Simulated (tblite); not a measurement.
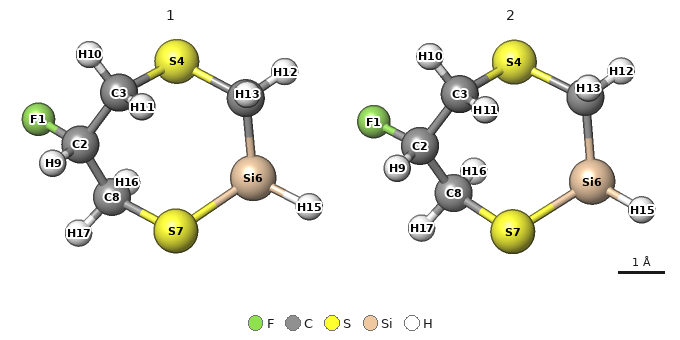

Two geometries of C4H9FS2Si, drawn at one scale. One is the start of a relaxation, the other its converged end. The picture is a ball-and-stick view, seen at a tilt.

Theory: GFN2-xTB geometry optimisation, gas phase (tblite 0.8.0). 

Question: Which one is relaxed?

Answer: Structure 2 is the relaxed one. The largest moves after the best rigid fit, 0.30 Å, are those of H atoms. Largest moves by element: H 0.30 Å, F 0.18 Å, C 0.11 Å, Si 0.10 Å, S 0.07 Å. Near-neighbour distances that change, for instance: C–Si 1.848 → 1.908 Å, H–Si 1.489 → 1.453 Å, C–S 1.850 → 1.826 Å, S–Si 2.165 → 2.152 Å. Bond angles that change, for instance: H–Si–H 109.1° → 116.0°, C–C–C 119.1° → 115.0°, H–C–H 105.1° → 109.2°. After 69 geometry steps the energy has fallen by 15.4 kJ/mol.

Time and hardware: the GFN2-xTB geometry optimisation behind this (17 atoms in its input) took 1.9 s of wall time on one thread of Intel Xeon at 2.5 GHz, with a peak memory of 0.18 GiB. The host was shared with other jobs, which can slow a run.
